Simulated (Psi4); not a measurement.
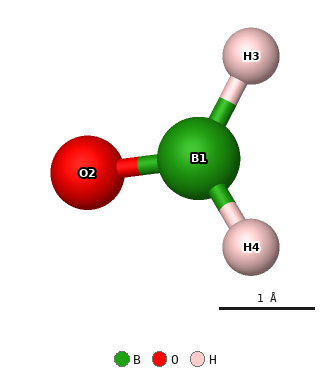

Fig. 1: The structure (ball-and-stick view, seen at a tilt; atoms are numbered from 1 in the order of the input). Bond lengths as drawn: B–H 1.21 Å and B–O 1.28 Å.

Single-point calculation of BH$_{2}$O

System: BH$_{2}$O, multiplicity 2.
Method: MN15/cc-pVTZ, UKS (Psi4 1.11).

The geometry comes from this level: PBE0-D4/def2-TZVP.

Input file (calc.inp)
```
memory 1600 mb

molecule {
  0 2
  B     -0.00207870    -0.01946418    -0.02853486
  O      1.93753620    -0.64401866     1.27915561
  H     -1.98912572    -1.11059204     0.28648248
  H      0.15854802     1.66012440    -1.57527570
  units au
  symmetry c1
}

set {
  basis                cc-pVTZ
  reference            uks
  puream               true
  scf_type             pk
  dft_radial_points    50
  dft_spherical_points 194
  maxiter              100
}

result = energy('mn15')
print_variables()
```

Hardware: 1 thread of Intel Xeon (Granite Rapids), 16 GiB of memory available, shared host.

Run as:
```bash
psi4 -n 1 calc.inp calc.out
```

What the program printed
```
Psi4 1.11 release

   => Loading Basis Set <=

    Name: CC-PVTZ
    Role: ORBITAL
    Keyword: BASIS

         ---------------------------------------------------------
                                   SCF
                              UKS Reference
                        1 Threads,   1525 MiB Core
         ---------------------------------------------------------

  ==> Geometry <==

    Molecular point group: c1
    Full point group: C1

    Geometry (in Bohr), charge = 0, multiplicity = 2:

       Center              X                  Y                   Z               Mass
    ------------   -----------------  -----------------  -----------------  -----------------
         B           -1.005630369066     0.323799869693    -0.677984967215    11.009305360000
         O            0.933984530934    -0.300754610307     0.629705502785    15.994914619570
         H           -2.992677389066    -0.767327990307    -0.362967627215     1.007825032230
         H           -0.845003649066     2.003388449693    -2.224725807215     1.007825032230

  Running in c1 symmetry.

  Rotational constants: A =      7.58240  B =      1.18840  C =      1.02738 [cm^-1]
  Rotational constants: A = 227314.51376  B =  35627.23291  C =  30799.92899 [MHz]
  Nuclear repulsion =   25.066185928783817

  Charge       = 0
  Multiplicity = 2
  Electrons    = 15
  Nalpha       = 8
  Nbeta        = 7

  ==> Algorithm <==

  SCF Algorithm Type is PK.
  DIIS enabled.
  MOM disabled.
  Fractional occupation disabled.
  Guess Type is SAD.
  Energy threshold   = 1.00e-06
  Density threshold  = 1.00e-06
  Integral threshold = 1.00e-12

  ==> Primary Basis <==

  Basis Set: CC-PVTZ
    Blend: CC-PVTZ
    Number of shells: 32
    Number of basis functions: 88
    Number of Cartesian functions: 100
    Spherical Harmonics?: true
    Max angular momentum: 3

  ==> DFT Potential <==

   => LibXC <=

    Version 7.1.2

   => Composite Functional: MN15 <=

   MN15 Hybrid Meta-GGA Exchange-Correlation Functional

    Deriv               =              1
    GGA                 =           TRUE
    Meta                =           TRUE

    Exchange Hybrid     =           TRUE
    MP2 Hybrid          =          FALSE

   => Exchange Functionals <=

    1.0000   XC_HYB_MGGA_X_MN15

   => Exact (HF) Exchange <=

    0.4400               HF

   => Correlation Functionals <=

    1.0000   XC_MGGA_C_MN15

   => LibXC Density Thresholds  <==

    XC_MGGA_C_MN15:  1.00E-15
    XC_HYB_MGGA_X_MN15:  1.00E-15

   => Molecular Quadrature <=

    Radial Scheme          =       TREUTLER
    Pruning Scheme         =           NONE
    Nuclear Scheme         =       TREUTLER

    Blocking Scheme        =         OCTREE
    BS radius alpha        =              1
    Pruning alpha          =              1
    Radial Points          =             50
    Spherical Points       =            194
    Total Points           =          38242
    Total Blocks           =            347
    Max Points             =            252
    Max Functions          =             88
    Weights Tolerance      =       1.00E-15

  ==> Integral Setup <==

  Using in-core PK algorithm.
   Calculation information:
      Number of atoms:                   4
      Number of AO shells:              32
      Number of primitives:             68
      Number of atomic orbitals:       100
      Number of basis functions:        88

      Integral cutoff                 1.00e-12
      Number of threads:                 1

  Performing in-core PK
  Using 15338972 doubles for integral storage.
  We computed 139656 shell quartets total.
  Whereas there are 139656 unique shell quartets.

  ==> DiskJK: Disk-Based J/K Matrices <==

    J tasked:                  Yes
    K tasked:                  Yes
    wK tasked:                  No
    Memory [MiB]:              912
    Schwarz Cutoff:          1E-12

  Cached 100.0% of DFT collocation blocks in 0.227 [GiB].

  Minimum eigenvalue in the overlap matrix is 2.2315489465E-03.
  Reciprocal condition number of the overlap matrix is 4.2356267017E-04.
    Using symmetric orthogonalization.

  ==> Pre-Iterations <==

  SCF Guess: Superposition of Atomic Densities via on-the-fly atomic UHF (no occupation information).

   -------------------------
    Irrep   Nso     Nmo
   -------------------------
     A         88      88
   -------------------------
    Total      88      88
   -------------------------

  ==> Iterations <==

                        Total Energy        Delta E     RMS |[F,P]|

   @UKS iter SAD:  -100.45063790808229   -1.00451e+02   0.00000e+00
   @UKS iter   1:  -101.01163415329799   -5.60996e-01   6.87221e-03 DIIS/ADIIS
   @UKS iter   2:  -100.63641968850918    3.75214e-01   1.29134e-02 DIIS/ADIIS
   @UKS iter   3:  -101.16458347599040   -5.28164e-01   7.96956e-04 DIIS/ADIIS
   @UKS iter   4:  -101.16801756092411   -3.43408e-03   5.93825e-04 DIIS/ADIIS
   @UKS iter   5:  -101.16967347882452   -1.65592e-03   2.16150e-04 DIIS/ADIIS
   @UKS iter   6:  -101.17009245581053   -4.18977e-04   3.41120e-05 DIIS
   @UKS iter   7:  -101.17012413866030   -3.16828e-05   1.00555e-05 DIIS
   @UKS iter   8:  -101.17012585302106   -1.71436e-06   2.42254e-06 DIIS
   @UKS iter   9:  -101.17012590452966   -5.15086e-08   3.23973e-07 DIIS
  Energy and wave function converged.

  ==> Post-Iterations <==

   Electrons on quadrature grid:
      Nalpha   =    7.9999913897 ; deviation = -8.610e-06
      Nbeta    =    6.9999866455 ; deviation = -1.335e-05
      Ntotal   =   14.9999780352 ; deviation = -2.196e-05

   @Spin Contamination Metric:   7.737593260E-03
   @S^2 Expected:                7.500000000E-01
   @S^2 Observed:                7.577375933E-01
   @S   Expected:                5.000000000E-01
   @S   Observed:                5.000000000E-01

    Orbital Energies [Eh]
    ---------------------

    Alpha Occupied:

       1A    -18.894123     2A     -6.725608     3A     -1.073227
       4A     -0.562964     5A     -0.513347     6A     -0.479045
       7A     -0.448366     8A     -0.360956

    Alpha Virtual:

       9A      0.006492    10A      0.127034    11A      0.139243
      12A      0.189322    13A      0.212959    14A      0.222094
      15A      0.249132    16A      0.385852    17A      0.385955
      18A      0.454385    19A      0.457582    20A      0.540972
      21A      0.563818    22A      0.623882    23A      0.703150
      24A      0.709948    25A      0.762784    26A      0.885379
      27A      0.943055    28A      0.945505    29A      1.060137
      30A      1.088275    31A      1.150826    32A      1.195195
      33A      1.299532    34A      1.305581    35A      1.385309
      36A      1.459308    37A      1.546750    38A      1.594802
      39A      1.602174    40A      1.747228    41A      1.795965
      42A      1.799390    43A      1.874117    44A      1.936122
      45A      1.980909    46A      2.051997    47A      2.074709
      48A      2.098911    49A      2.309106    50A      2.435584
      51A      2.523270    52A      2.540328    53A      2.579716
      54A      2.681412    55A      2.949114    56A      3.232802
      57A      3.375764    58A      3.450267    59A      3.549830
      60A      3.666986    61A      3.721509    62A      3.730046
      63A      3.737795    64A      3.871798    65A      3.953055
      66A      4.019546    67A      4.052296    68A      4.193338
      69A      4.201963    70A      4.265004    71A      4.438365
      72A      4.499211    73A      4.621490    74A      4.921169
      75A      5.027233    76A      5.092415    77A      5.290996
      78A      5.381053    79A      5.515062    80A      5.576828
      81A      5.964879    82A      6.127035    83A      6.188810
      84A      6.589173    85A      6.647636    86A      6.659816
      87A      8.157372    88A      9.743805

    Beta Occupied:

       1A    -18.881233     2A     -6.726813     3A     -1.027327
       4A     -0.541023     5A     -0.455549     6A     -0.438017
       7A     -0.424717

    Beta Virtual:

       8A     -0.145638     9A      0.003975    10A      0.129472
      11A      0.147441    12A      0.192929    13A      0.212255
      14A      0.241348    15A      0.245166    16A      0.384963
      17A      0.388559    18A      0.459625    19A      0.469871
      20A      0.540077    21A      0.566558    22A      0.623031
      23A      0.710002    24A      0.718001    25A      0.814846
      26A      0.882472    27A      0.955919    28A      0.957266
      29A      1.076710    30A      1.086966    31A      1.171720
      32A      1.191490    33A      1.285014    34A      1.313462
      35A      1.383563    36A      1.451821    37A      1.566124
      38A      1.592761    39A      1.620122    40A      1.731524
      41A      1.774398    42A      1.789550    43A      1.848507
      44A      1.940089    45A      1.949484    46A      2.025330
      47A      2.072586    48A      2.088782    49A      2.284473
      50A      2.419794    51A      2.519206    52A      2.525992
      53A      2.564462    54A      2.689623    55A      2.954225
      56A      3.249040    57A      3.414298    58A      3.452898
      59A      3.563827    60A      3.644250    61A      3.672771
      62A      3.735119    63A      3.789125    64A      3.884772
      65A      3.984115    66A      4.009924    67A      4.091436
      68A      4.220056    69A      4.222115    70A      4.287506
      71A      4.457371    72A      4.495531    73A      4.616288
      74A      4.943087    75A      5.089652    76A      5.107344
      77A      5.309483    78A      5.383762    79A      5.478508
      80A      5.582735    81A      5.967346    82A      6.192351
      83A      6.279953    84A      6.560097    85A      6.631910
      86A      6.710333    87A      8.160565    88A      9.752432

    Final Occupation by Irrep:
              A
    DOCC [     7 ]
    SOCC [     1 ]
    NA   [     8 ]
    NB   [     7 ]

  @UKS Final Energy:  -101.17012590452966

   => Energetics <=

    Nuclear Repulsion Energy =             25.0661859287838169
    One-Electron Energy =                -187.0750869885054897
    Two-Electron Energy =                  68.4371190265312350
    DFT Exchange-Correlation Energy =      -7.5983438713392264
    Empirical Dispersion Energy =           0.0000000000000000
    VV10 Nonlocal Energy =                  0.0000000000000000
    Total Energy =                       -101.1701259045296553

  UHF NO Occupations:
  HONO-2 :    6  A 1.9985862
  HONO-1 :    7  A 1.9982223
  HONO-0 :    8  A 1.0000000
  LUNO+0 :    9  A 0.0017777
  LUNO+1 :   10  A 0.0014138
  LUNO+2 :   11  A 0.0004342
  LUNO+3 :   12  A 0.0001393

Computation Completed

Properties will be evaluated at   0.000000,   0.000000,   0.000000 [a0]

Properties computed using the SCF density matrix

 Multipole Moments:

 ------------------------------------------------------------------------------------
     Multipole            Electronic (a.u.)      Nuclear  (a.u.)        Total (a.u.)
 ------------------------------------------------------------------------------------

 L = 1.  Multiply by 2.5417464519 to convert [e a0] to [Debye]
 Dipole X            :          0.9577761           -1.3939566           -0.4361806
 Dipole Y            :         -0.3086018            0.4490229            0.1404211
 Dipole Z            :          0.6459290           -0.9399742           -0.2940453
 Magnitude           :                                                    0.5444577

 ------------------------------------------------------------------------------------

	total time  =          4 seconds =       0.07 minutes

  Variable Map:
  ----------------------------------------------------------------------------
  "CURRENT ENERGY"              =>    -101.170125904530
  "CURRENT REFERENCE ENERGY"    =>    -101.170125904530
  "DD SOLVATION ENERGY"         =>       0.000000000000
  "DFT FUNCTIONAL TOTAL ENERGY" =>    -101.170125904530
  "DFT TOTAL ENERGY"            =>    -101.170125904530
  "DFT VV10 ENERGY"             =>       0.000000000000
  "DFT XC ENERGY"               =>      -7.598343871339
  "GRID ELECTRONS ALPHA"        =>       7.999991389686
  "GRID ELECTRONS BETA"         =>       6.999986645464
  "GRID ELECTRONS TOTAL"        =>      14.999978035150
  "NUCLEAR REPULSION ENERGY"    =>      25.066185928784
  "ONE-ELECTRON ENERGY"         =>    -187.075086988505
  "PCM POLARIZATION ENERGY"     =>       0.000000000000
  "PE ENERGY"                   =>       0.000000000000
  "SCF ITERATION ENERGY"        =>    -101.170125904530
  "SCF ITERATIONS"              =>       9.000000000000
  "SCF TOTAL ENERGY"            =>    -101.170125904530
  "TWO-ELECTRON ENERGY"         =>      68.437119026531
  "XC GRID RADIAL POINTS"       =>      50.000000000000
  "XC GRID SPHERICAL POINTS"    =>     194.000000000000
  "XC GRID TOTAL POINTS"        =>   38242.000000000000

  Array Variable Map:
  ----------------------------------------------------------------------------
  "CURRENT DIPOLE"              =>      -0.436180581735 ... -0.294045270338 1 by 3
  "SCF DIPOLE"                  =>      -0.436180581735 ... -0.294045270338 1 by 3
  "SCF TOTAL ENERGIES"          =>    -100.450637908082 ... -101.170125904530 1 by 10

    Psi4 run time: 0:00:03.63
```

Summary

```tsv
quantity	value
outcome	converged
total energy	−101.170126 hartree
basis functions	88
⟨S²⟩	0.758
dipole moment	1.38 D
wall time	4.5 s
peak memory	0.56 GiB
```
